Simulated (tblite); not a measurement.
# B2SiH4S (SMILES B[SiH]1BS1): GFN2-xTB

Aim: the vertical singlet–triplet gap of B2SiH4S at GFN2-xTB, from 2 runs. 

Program for the calculation: tblite 0.8.0.

13 further runs of the same task are left out: 13 set aside as unsound or not needed.

## Step 1: The structure to begin with

B2SiH4S: 8 atoms, total charge 0, spin state singlet. SMILES: `B[SiH]1BS1`. The shape is that of a GFN2-xTB optimisation.

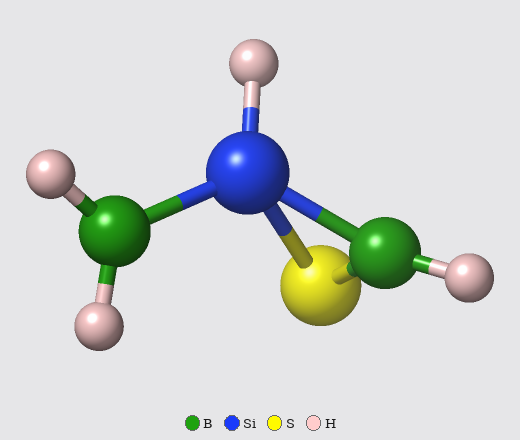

The structure, seen from a chosen angle (boron green, silicon blue, sulfur yellow, hydrogen pink).

## Step 2: Energy and forces at GFN2-xTB

The input, geom.xyz:

```xyz
8

B     -0.381250     1.644400    -0.077040
Si     0.617410     0.017690     0.059820
B     -0.150530    -1.723550     0.443290
S     -0.257950    -1.651500    -1.278060
H      0.102770     2.673680     0.199390
H     -1.527970     1.636440    -0.317730
H      2.058130    -0.065400    -0.243620
H     -0.460620    -2.531760     1.213950
```

The input, run.py:

```python
import json
import numpy as np
from tblite.interface import Calculator
from tblite.interface import symbols_to_numbers

symbols = list(map(str, np.loadtxt("geom.xyz", skiprows=2, usecols=0, dtype=str, ndmin=1)))
numbers = np.array(symbols_to_numbers(symbols))
positions = np.loadtxt("geom.xyz", skiprows=2, usecols=(1, 2, 3), ndmin=2) / 0.529177210903

xtb = Calculator("GFN2-xTB", numbers, positions, charge=0, uhf=0)
xtb.set("verbosity", 0)
xtb.set("accuracy", 0.1)
xtb.add("spin-polarization", 1.0)
wfn = xtb.singlepoint()

print(f"Total energy: {wfn.get('energy'):.8f} Eh")
eps = np.atleast_2d(wfn.get("orbital-energies")) * 27.211386
occ = np.atleast_2d(wfn.get("orbital-occupations"))
filled = occ.sum(axis=0) if eps.shape[0] == 1 else occ[0]
homo = np.nonzero(filled > 0.5)[0].max()
print("  MO   occupation   energy/eV")
for i in range(max(0, homo - 4), min(eps.shape[1], homo + 5)):
    print(f"{i + 1:4d} {filled[i]:10.4f} {eps[0, i]:12.4f}")
mu = wfn.get("dipole") * 2.541746
print(f"|mu|: {np.linalg.norm(mu):.4f} D, components " + " ".join(f"{c:.4f}" for c in mu))
q = wfn.get("charges")
g = wfn.get("gradient")
print("atom     charge      dE/dx        dE/dy        dE/dz   (Eh/bohr)")
for i, s in enumerate(symbols):
    print(f"{s:<2}{i + 1:<3} {q[i]:9.4f} {g[i, 0]:12.7f} {g[i, 1]:12.7f} {g[i, 2]:12.7f}")
print(f"gradient norm {np.linalg.norm(g):.6f} Eh/bohr")
out = {k: np.asarray(wfn.get(k)).tolist() for k in ("energy", "gradient", "charges", "dipole", "orbital-energies", "orbital-occupations")}
out.update(symbols=symbols, positions=(positions * 0.529177210903).tolist())
json.dump(out, open("results.json", "w"))
```

Command:

```
$ python run.py
```

The log of the run:

```text
Total energy: -9.45781718 Eh
  MO   occupation   energy/eV
   6     1.0000     -11.8601
   7     1.0000     -11.3849
   8     1.0000     -10.8037
   9     1.0000     -10.4327
  10     1.0000      -9.6843
  11     0.0000      -8.0012
  12     0.0000      -6.9138
  13     0.0000      -5.6895
  14     0.0000      -4.0280
|mu|: 3.3247 D, components 0.7332 1.8886 2.6361
atom     charge      dE/dx        dE/dy        dE/dz   (Eh/bohr)
B 1      0.1541    0.0003612    0.0002625   -0.0001618
Si2      0.3686    0.0000474   -0.0001130   -0.0000612
B 3      0.2030    0.0001382   -0.0000400    0.0000298
S 4     -0.3769    0.0000170    0.0000640    0.0001864
H 5     -0.0992   -0.0002083   -0.0002685    0.0000284
H 6     -0.0813   -0.0001219   -0.0000533    0.0001067
H 7     -0.0876   -0.0001357    0.0000093    0.0000221
H 8     -0.0807   -0.0000979    0.0001390   -0.0001503
gradient norm 0.000722 Eh/bohr
```

It took 0.19 s on 1 thread of Intel Xeon at 2.70GHz, shared host.

## Step 3: The triplet at the same level

The input, input.xyz:

```xyz
8

B     -0.381250     1.644400    -0.077040
Si     0.617410     0.017690     0.059820
B     -0.150530    -1.723550     0.443290
S     -0.257950    -1.651500    -1.278060
H      0.102770     2.673680     0.199390
H     -1.527970     1.636440    -0.317730
H      2.058130    -0.065400    -0.243620
H     -0.460620    -2.531760     1.213950
```

The input, xtb_job.py:

```python
import json
import numpy as np
from ase.io import read
from tblite.ase import TBLite
from ase.units import kJ, mol as mol_
from ase.units import Debye

atoms = read("input.xyz")
start = atoms.get_positions()

atoms.calc = TBLite(
    method="GFN2-xTB",
    charge=0,
    multiplicity=3,
    accuracy=0.1,
    spin_polarization=1.0,
)
print(f"Potential energy: {atoms.get_potential_energy() / (kJ / mol_):.6f} kJ/mol")
print(f"Dipole: {np.linalg.norm(atoms.get_dipole_moment()) / Debye:.4f} D")
print("Charges:", np.round(atoms.get_charges(), 4))
print("Forces (eV/angstrom):")
for a, F in zip(atoms, atoms.get_forces()):
    print(f"{a.symbol:<2} {F[0]:11.6f} {F[1]:11.6f} {F[2]:11.6f}")
json.dump(dict(energy=atoms.get_potential_energy(), forces=atoms.get_forces().tolist(), dipole=atoms.get_dipole_moment().tolist(), charges=atoms.get_charges().tolist(),
               symbols=atoms.get_chemical_symbols(), start=start.tolist(), final=atoms.positions.tolist()), open("results.json", "w"))
```

Command:

```
$ python xtb_job.py
```

The log of the run:

```text
------------------------------------------------------------
  cycle        total energy    energy error   density error
------------------------------------------------------------
      1     -9.094492336775  -9.1796590E+00   3.7862406E-01
      2     -8.586765927736   5.0772641E-01   2.9067688E-01
      3     -8.581314118914   5.4518088E-03   2.1907039E-01
      4     -9.123401505798  -5.4208739E-01   2.1843933E-01
      5     -9.225804867622  -1.0240336E-01   1.5985516E-01
      6     -9.375092931269  -1.4928806E-01   1.3055251E-01
      7     -9.386757135371  -1.1664204E-02   1.1576147E-01
      8     -9.386875996674  -1.1886130E-04   9.9440987E-02
      9     -9.387519342159  -6.4334549E-04   1.0262773E-01
     10     -9.365586847795   2.1932494E-02   9.2934974E-02
     11     -9.381026948603  -1.5440101E-02   9.7325618E-02
     12     -9.383157953698  -2.1310051E-03   8.6594504E-02
     13     -9.390959656904  -7.8017032E-03   2.8431791E-02
     14     -9.391228543656  -2.6888675E-04   2.5288417E-02
     15     -9.391822886417  -5.9434276E-04   1.0909127E-02
     16     -9.391903327694  -8.0441277E-05   7.6084749E-03
     17     -9.392013519844  -1.1019215E-04   1.0266436E-03
     18     -9.392012852854   6.6699019E-07   5.0044648E-04
     19     -9.392013911215  -1.0583613E-06   1.9984609E-04
     20     -9.392013986616  -7.5400944E-08   1.0589839E-04
     21     -9.392014004689  -1.8072413E-08   5.5548706E-05
     22     -9.392014001483   3.2055265E-09   5.7199223E-05
     23     -9.392014004969  -3.4856846E-09   1.6548494E-05
     24     -9.392014005530  -5.6068217E-10   1.0295116E-05
     25     -9.392014005765  -2.3537261E-10   3.9302862E-06
     26     -9.392014005773  -8.0948581E-12   3.1153755E-06
     27     -9.392014005788  -1.4507506E-11   1.2349586E-06
------------------------------------------------------------

 total:                                   0.014 sec
Potential energy: -24658.729379 kJ/mol
Dipole: 2.8972 D
Charges: [ 0.0647  0.4348  0.2056 -0.3631 -0.0971 -0.0801 -0.0897 -0.0751]
Forces (eV/angstrom):
B    -0.059174   -0.091278    0.308609
Si    0.311264    1.615758    0.235468
B    -0.138168   -0.869695   -0.422598
S    -0.250514   -0.691081   -0.207519
H     0.171574    0.028045   -0.012314
H    -0.089318   -0.138589   -0.065472
H     0.155936   -0.146463    0.006029
H    -0.101600    0.293303    0.157796
```

Wall time 0.89 s (1 thread of Intel Xeon at 2.70GHz, shared host).

## Step 4: Outcome

At GFN2-xTB:

```
                                        quantity        value
                           singlet: total energy  -9.45782 Eh
                          singlet: dipole moment       3.32 D
                            singlet: HOMO energy     -9.68 eV
                            singlet: LUMO energy     -8.00 eV
                          singlet: HOMO–LUMO gap      1.68 eV
               singlet: largest force on an atom   0.024 eV/Å
                           triplet: total energy  -9.39201 Eh
                          triplet: dipole moment       2.90 D
               triplet: largest force on an atom   1.662 eV/Å
vertical energy of the triplet above the singlet     1.791 eV
```

At this shape the triplet lies 1.79 eV (173 kJ/mol) above the singlet. Mulliken charges (singlet) run from -0.38 on S4 to +0.37 on Si2.
